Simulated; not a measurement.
## C₃H₆O: geometry relaxation

The run: geometry relaxation of C₃H₆O, SMILES C=CCO. Method and program: HF/6-31G*, RHF.

The geometry comes from this level: PBE0-D4/def2-TZVP. Figures and captions count atoms from 1; the log counts them from 0 in places.

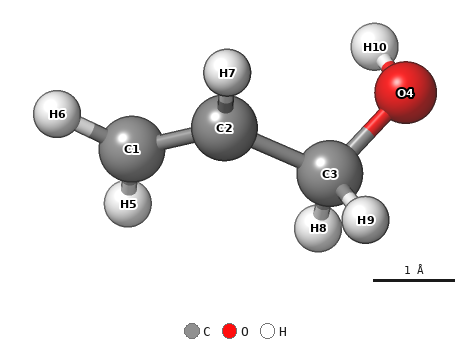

*The starting structure (ball-and-stick view, seen at a tilt; atoms are numbered from 1 in the order of the input).*

Bond lengths as drawn: C–C 1.33 to 1.49 Å, C–H 1.08 to 1.10 Å, C–O 1.42 Å and H–O 0.96 Å.

## Summary

- outcome: converged
- total energy: −191.917751 hartree
- basis functions: 72
- largest force: 0.002 eV/Å
- SCF solution under orbital rotations: stable
- HOMO: −10.18 eV
- LUMO: 4.66 eV
- dipole moment: 1.76 D
- hardware: 1 thread of Arm Neoverse V1, 24 GiB of memory available, shared host
- wall time: 17 s
- peak memory: 0.12 GiB

## Input file
```yaml
crystal:
  periodic: [false, false, false]
  atoms:
    - {symbol: C, position_ang: [-1.094380, 0.947500, 0.566230]}
    - {symbol: C, position_ang: [0.141810, 0.497060, 0.404200]}
    - {symbol: C, position_ang: [0.475240, -0.869750, -0.092820]}
    - {symbol: O, position_ang: [1.288940, -0.832690, -1.250210]}
    - {symbol: H, position_ang: [-1.954550, 0.320230, 0.350790]}
    - {symbol: H, position_ang: [-1.295520, 1.949720, 0.926710]}
    - {symbol: H, position_ang: [0.991940, 1.141760, 0.617410]}
    - {symbol: H, position_ang: [-0.447940, -1.439200, -0.267630]}
    - {symbol: H, position_ang: [1.060330, -1.413160, 0.654980]}
    - {symbol: H, position_ang: [0.834130, -0.301460, -1.909630]}
basis:
  gaussian:
    orbitals: "6-31G*"
hamiltonian:
  xc: hf
relax:
  f_tol: 0.002
output: {orbitals: {seedname: orbitals}}
```

Run as:
```bash
dft run in.yaml --threads 1 --pin off --max-ram 3480MiB --events-out events.jsonl --progress --plain --runs-dir runs
```

## Log
```
The last accepted step is kept in runs//last_step.txt (removed where the run ends without a failure and the disk answers)
Functional definition: HF
  name "HF"
  exchange = exact_x
  correlation = 0
835 factors; integrals over basis functions are off by at most 3.8e-4 eV
mean field evaluation 1: about -5219.9179 eV, gradient 3.2e1 eV
mean field evaluation 2: about -5219.9168 eV, gradient 3.2e1 eV
mean field evaluation 4: about -5222.2916 eV, gradient 3.6e0 eV
mean field evaluation 8: about -5222.3249 eV, gradient 3.9e-2 eV
mean field -5222.32488718 eV, -191.9168997850 hartree, gradient 3.1e-5 eV, S^2 0.000000; 0 other end points of the search recorded, 0 dependent functions left out
the calculation of the forces begins
reference -5222.32488718 eV, -191.9168997850 hartree; 16, 16 occupied and 56, 56 virtual orbitals, 835 factors
relax step   1: F+E_penalty+E_count = -5222.32488718 eV  Δ(F+E_penalty+E_count) = +0.000e0 eV  max|allowed force component| = 6.998e-1 eV/Å  Δτ_max = 0.0000 Å  (26 SCF iters, accepted)
these checks for a lower state are left out or cut short: starts, cluster_reference, orbital_swaps, neighbouring_geometries, increment
835 factors; integrals over basis functions are off by at most 3.6e-4 eV
mean field -5222.34517356 eV, -191.9176452957 hartree, gradient 5.1e-5 eV, S^2 0.000000; 0 other end points of the search recorded, 0 dependent functions left out
[... from here on the field's lines of each further geometry are left out, up to the last ...]
relax step   2: F+E_penalty+E_count = -5222.34517356 eV  Δ(F+E_penalty+E_count) = -2.029e-2 eV  max|allowed force component| = 2.185e-1 eV/Å  Δτ_max = 0.0228 Å  (24 SCF iters, accepted)
relax step   3: F+E_penalty+E_count = -5222.34652941 eV  Δ(F+E_penalty+E_count) = -1.356e-3 eV  max|allowed force component| = 9.635e-2 eV/Å  Δτ_max = 0.0258 Å  (23 SCF iters, accepted)
relax step   4: F+E_penalty+E_count = -5222.34763730 eV  Δ(F+E_penalty+E_count) = -1.108e-3 eV  max|allowed force component| = 4.484e-2 eV/Å  Δτ_max = 0.0192 Å  (24 SCF iters, accepted)
relax step   5: F+E_penalty+E_count = -5222.34779760 eV  Δ(F+E_penalty+E_count) = -1.603e-4 eV  max|allowed force component| = 1.555e-2 eV/Å  Δτ_max = 0.0043 Å  (24 SCF iters, accepted)
relax step   6: F+E_penalty+E_count = -5222.34785490 eV  Δ(F+E_penalty+E_count) = -5.730e-5 eV  max|allowed force component| = 2.838e-2 eV/Å  Δτ_max = 0.0060 Å  (22 SCF iters, accepted)
relax step   7: F+E_penalty+E_count = -5222.34799232 eV  Δ(F+E_penalty+E_count) = -1.374e-4 eV  max|allowed force component| = 1.537e-2 eV/Å  Δτ_max = 0.0107 Å  (24 SCF iters, accepted)
relax step   8: F+E_penalty+E_count = -5222.34803566 eV  Δ(F+E_penalty+E_count) = -4.334e-5 eV  max|allowed force component| = 1.809e-2 eV/Å  Δτ_max = 0.0070 Å  (23 SCF iters, accepted)
relax step   9: F+E_penalty+E_count = -5222.34804948 eV  Δ(F+E_penalty+E_count) = -1.381e-5 eV  max|allowed force component| = 7.247e-3 eV/Å  Δτ_max = 0.0024 Å  (24 SCF iters, accepted)
relax step  10: F+E_penalty+E_count = -5222.34805001 eV  Δ(F+E_penalty+E_count) = -5.288e-7 eV  max|allowed force component| = 5.270e-3 eV/Å  Δτ_max = 0.0023 Å  (23 SCF iters, accepted)
relax step  11: F+E_penalty+E_count = -5222.34805211 eV  Δ(F+E_penalty+E_count) = -2.105e-6 eV  max|allowed force component| = 2.341e-3 eV/Å  Δτ_max = 0.0009 Å  (17 SCF iters, accepted)
the calculation of the forces begins
reference -5222.34805256 eV, -191.9177510969 hartree; 16, 16 occupied and 56, 56 virtual orbitals, 835 factors
relax step  12: F+E_penalty+E_count = -5222.34805256 eV  Δ(F+E_penalty+E_count) = -4.477e-7 eV  max|allowed force component| = 1.758e-3 eV/Å  Δτ_max = 0.0004 Å  (17 SCF iters, accepted)
835 factors; integrals over basis functions are off by at most 3.6e-4 eV
mean field evaluation 64: about -5222.3501 eV, gradient 3.6e-2 eV
```

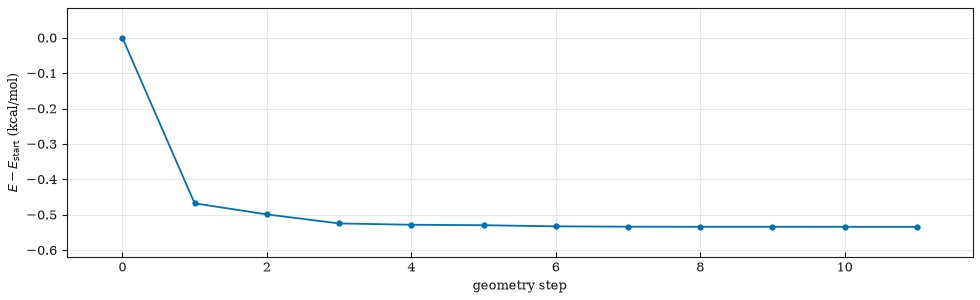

*Progress of the relaxation, step by step (the first geometry is step 0 here and step 1 in the log).*

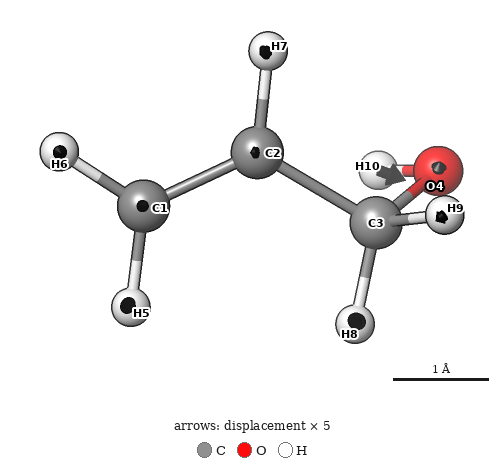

*The starting structure with the displacements as black arrows, magnified 5 times (ball-and-stick view, seen at a tilt). The two geometries are laid on each other by the best rigid fit.*

The largest move after the best rigid fit is that of H10, 0.064 Å. By element the largest moves are H 0.064 Å, O 0.027 Å, C 0.017 Å. Distances before and after: O4–H10 0.961 → 0.948 Å, C2–C3 1.492 → 1.503 Å, C3–H8 1.099 → 1.088 Å, C3–O4 1.415 → 1.404 Å. After 11 geometry steps the energy has fallen by 0.53 kcal/mol. The largest force component goes from 0.7 to 0.0018 eV/Å. (Atoms are counted from 1 in the order of the input.)

```
mean field -5222.34805256 eV, -191.9177510969 hartree, gradient 1.7e-5 eV, S^2 0.000000; 1 other end points of the search recorded, 0 dependent functions left out
the calculation of the forces begins
reference -5222.34805256 eV, -191.9177510969 hartree; 16, 16 occupied and 56, 56 virtual orbitals, 835 factors
Total energy: -5222.34805256 eV, -191.9177510969 hartree
Atom 0 at    -1.097605     0.950488     0.582799 Å, force    -0.000606    -0.000055     0.001757 eV/Å
Atom 1 at     0.130986     0.508711     0.398375 Å, force     0.000014    -0.000440    -0.001238 eV/Å
Atom 2 at     0.475379    -0.866623    -0.101646 Å, force    -0.001014     0.001075     0.000270 eV/Å
Atom 3 at     1.306804    -0.822962    -1.232649 Å, force     0.001758    -0.000552    -0.000684 eV/Å
Atom 4 at    -1.958291     0.334699     0.381715 Å, force    -0.000009    -0.000075    -0.000421 eV/Å
Atom 5 at    -1.294771     1.942298     0.948853 Å, force     0.000054     0.000337    -0.000539 eV/Å
Atom 6 at     0.973306     1.150415     0.602386 Å, force     0.000228    -0.000224     0.000190 eV/Å
Atom 7 at    -0.432083    -1.431282    -0.303249 Å, force     0.000033    -0.000035     0.000365 eV/Å
Atom 8 at     1.037075    -1.407995     0.649709 Å, force     0.000109    -0.000260    -0.000144 eV/Å
Atom 9 at     0.859199    -0.357740    -1.926264 Å, force    -0.000568     0.000230     0.000444 eV/Å
Dipole moment:    -0.328782     0.161292     0.027388 e Å
```

## Trajectory as extended XYZ (Å, eV, eV/Å), 10 of the 12 frames kept, from step=1 to step=12
```
10
Properties=species:S:1:pos:R:3:forces:R:3 step=1 energy=-5222.32489
C    -1.0944    0.9475    0.5662    0.1703  -0.0709  -0.0009
C     0.1418    0.4971    0.4042   -0.2206   0.6749   0.1581
C     0.4752   -0.8698   -0.0928    0.2003  -0.6813  -0.0528
O     1.2889   -0.8327   -1.2502   -0.6998   0.4652  -0.1605
H    -1.9546    0.3202    0.3508    0.2420   0.2474   0.0780
H    -1.2955    1.9497    0.9267    0.0364  -0.3225  -0.1066
H     0.9919    1.1418    0.6174   -0.2944  -0.2032  -0.0581
H    -0.4479   -1.4392   -0.2676    0.3716   0.1680  -0.0127
H     1.0603   -1.4132    0.6550   -0.2100   0.1669  -0.2796
H     0.8341   -0.3015   -1.9096    0.4042  -0.4447   0.4350
10
Properties=species:S:1:pos:R:3:forces:R:3 step=2 energy=-5222.34517
C    -1.0935    0.9508    0.5691    0.0087  -0.0257  -0.0148
C     0.1367    0.5044    0.3995   -0.0297   0.1509   0.1426
C     0.4764   -0.8700   -0.0934    0.1144  -0.2185  -0.1413
O     1.2873   -0.8292   -1.2451   -0.2015   0.1275   0.0043
H    -1.9515    0.3347    0.3490    0.0347   0.0569   0.0369
H    -1.2934    1.9421    0.9393    0.0033  -0.0534  -0.0414
H     0.9796    1.1432    0.6208   -0.0576  -0.0517  -0.0310
H    -0.4326   -1.4431   -0.2773    0.0695   0.0664   0.0166
H     1.0571   -1.4087    0.6492   -0.0596   0.0667  -0.0524
H     0.8338   -0.3243   -1.9109    0.1179  -0.1192   0.0805
10
Properties=species:S:1:pos:R:3:forces:R:3 step=3 energy=-5222.34653
C    -1.0944    0.9500    0.5757   -0.0127  -0.0043  -0.0049
C     0.1340    0.5017    0.4103    0.0033   0.0224  -0.0936
C     0.4764   -0.8709   -0.0974    0.0554  -0.0440   0.0163
O     1.2920   -0.8230   -1.2413   -0.0113   0.0186   0.0964
H    -1.9532    0.3328    0.3747   -0.0287   0.0005  -0.0264
H    -1.2930    1.9487    0.9199   -0.0022   0.0039   0.0557
H     0.9751    1.1426    0.6178    0.0308   0.0116  -0.0009
H    -0.4297   -1.4392   -0.2897   -0.0372   0.0001   0.0038
H     1.0499   -1.4118    0.6439    0.0204  -0.0284   0.0190
H     0.8429   -0.3310   -1.9138   -0.0178   0.0196  -0.0653
10
Properties=species:S:1:pos:R:3:forces:R:3 step=5 energy=-5222.34780
C    -1.0956    0.9509    0.5755    0.0030  -0.0030  -0.0057
C     0.1334    0.5051    0.4031   -0.0044  -0.0036   0.0068
C     0.4773   -0.8700   -0.0978    0.0074   0.0126  -0.0153
O     1.2943   -0.8239   -1.2396    0.0029   0.0053   0.0155
H    -1.9557    0.3379    0.3639   -0.0050  -0.0023   0.0059
H    -1.2937    1.9432    0.9394    0.0008   0.0009   0.0009
H     0.9753    1.1443    0.6158    0.0057   0.0025  -0.0004
H    -0.4299   -1.4384   -0.2882   -0.0094  -0.0019  -0.0007
H     1.0506   -1.4079    0.6470   -0.0002  -0.0048   0.0061
H     0.8439   -0.3412   -1.9192   -0.0009  -0.0057  -0.0131
10
Properties=species:S:1:pos:R:3:forces:R:3 step=6 energy=-5222.34785
C    -1.0955    0.9502    0.5774    0.0029   0.0031  -0.0053
C     0.1336    0.5063    0.4017   -0.0115   0.0050   0.0100
C     0.4765   -0.8689   -0.0988    0.0139  -0.0006  -0.0075
O     1.2975   -0.8239   -1.2379   -0.0043  -0.0062   0.0284
H    -1.9547    0.3352    0.3691   -0.0115  -0.0012   0.0037
H    -1.2943    1.9428    0.9405    0.0007  -0.0024   0.0028
H     0.9749    1.1472    0.6116    0.0108  -0.0025  -0.0024
H    -0.4315   -1.4355   -0.2909   -0.0080   0.0008  -0.0144
H     1.0454   -1.4095    0.6471    0.0116   0.0003   0.0123
H     0.8481   -0.3438   -1.9196   -0.0046   0.0037  -0.0277
10
Properties=species:S:1:pos:R:3:forces:R:3 step=7 energy=-5222.34799
C    -1.0966    0.9504    0.5795    0.0039  -0.0004   0.0030
C     0.1325    0.5079    0.3998   -0.0069   0.0015   0.0110
C     0.4762   -0.8675   -0.1007   -0.0079  -0.0010   0.0154
O     1.3020   -0.8236   -1.2355   -0.0025   0.0024  -0.0092
H    -1.9566    0.3348    0.3752    0.0000   0.0026  -0.0027
H    -1.2949    1.9423    0.9449    0.0008  -0.0018   0.0003
H     0.9743    1.1487    0.6090   -0.0005  -0.0028  -0.0085
H    -0.4323   -1.4329   -0.2962    0.0069   0.0027  -0.0121
H     1.0416   -1.4084    0.6483    0.0031   0.0033   0.0001
H     0.8536   -0.3517   -1.9243    0.0031  -0.0064   0.0028
10
Properties=species:S:1:pos:R:3:forces:R:3 step=8 energy=-5222.34804
C    -1.0973    0.9502    0.5824    0.0006   0.0031  -0.0050
C     0.1316    0.5085    0.3995   -0.0021  -0.0011  -0.0050
C     0.4759   -0.8666   -0.1015   -0.0129   0.0008   0.0181
O     1.3053   -0.8230   -1.2335    0.0047   0.0025  -0.0152
H    -1.9578    0.3351    0.3784    0.0017  -0.0017   0.0037
H    -1.2950    1.9420    0.9482    0.0005   0.0002   0.0017
H     0.9736    1.1504    0.6048   -0.0003  -0.0034   0.0012
H    -0.4323   -1.4313   -0.3007    0.0062   0.0014  -0.0054
H     1.0387   -1.4081    0.6491    0.0006   0.0016  -0.0020
H     0.8572   -0.3572   -1.9266    0.0011  -0.0035   0.0080
10
Properties=species:S:1:pos:R:3:forces:R:3 step=10 energy=-5222.34805
C    -1.0977    0.9505    0.5830    0.0007  -0.0012  -0.0003
C     0.1308    0.5087    0.3979   -0.0009  -0.0012   0.0014
C     0.4752   -0.8667   -0.1017    0.0014  -0.0022   0.0006
O     1.3069   -0.8234   -1.2326    0.0007  -0.0022   0.0044
H    -1.9586    0.3349    0.3819    0.0012  -0.0006   0.0010
H    -1.2948    1.9422    0.9493    0.0008   0.0004  -0.0016
H     0.9733    1.1504    0.6015    0.0005   0.0015   0.0014
H    -0.4322   -1.4315   -0.3030    0.0009   0.0004  -0.0019
H     1.0371   -1.4080    0.6497   -0.0023   0.0024   0.0002
H     0.8600   -0.3572   -1.9258   -0.0030   0.0026  -0.0053
10
Properties=species:S:1:pos:R:3:forces:R:3 step=11 energy=-5222.34805
C    -1.0977    0.9504    0.5831   -0.0003   0.0007  -0.0023
C     0.1309    0.5087    0.3983   -0.0004  -0.0008   0.0003
C     0.4753   -0.8667   -0.1017    0.0007  -0.0008   0.0007
O     1.3069   -0.8230   -1.2327    0.0012  -0.0009   0.0023
H    -1.9584    0.3347    0.3821    0.0004  -0.0002  -0.0001
H    -1.2948    1.9425    0.9485    0.0004  -0.0006   0.0016
H     0.9733    1.1503    0.6022    0.0004   0.0010  -0.0005
H    -0.4321   -1.4314   -0.3033    0.0000   0.0001   0.0002
H     1.0371   -1.4080    0.6497   -0.0008   0.0001  -0.0002
H     0.8595   -0.3575   -1.9261   -0.0016   0.0014  -0.0020
10
Properties=species:S:1:pos:R:3:forces:R:3 step=12 energy=-5222.34805
C    -1.0976    0.9505    0.5828   -0.0006  -0.0001   0.0018
C     0.1310    0.5087    0.3984    0.0000  -0.0004  -0.0012
C     0.4754   -0.8666   -0.1016   -0.0010   0.0011   0.0003
O     1.3068   -0.8230   -1.2326    0.0018  -0.0006  -0.0007
H    -1.9583    0.3347    0.3817    0.0000  -0.0001  -0.0004
H    -1.2948    1.9423    0.9489    0.0001   0.0003  -0.0005
H     0.9733    1.1504    0.6024    0.0002  -0.0002   0.0002
H    -0.4321   -1.4313   -0.3032    0.0000   0.0000   0.0004
H     1.0371   -1.4080    0.6497    0.0001  -0.0003  -0.0001
H     0.8592   -0.3577   -1.9263   -0.0006   0.0002   0.0004
```

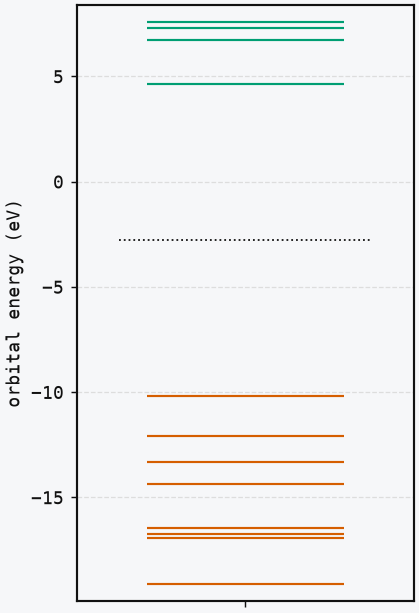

*Orbital energies near the frontier; the dotted line parts filled from empty levels, and levels within 0.02 eV of each other stand side by side.*

Highest filled −10.18 eV, lowest empty 4.66 eV, 14.84 eV apart.
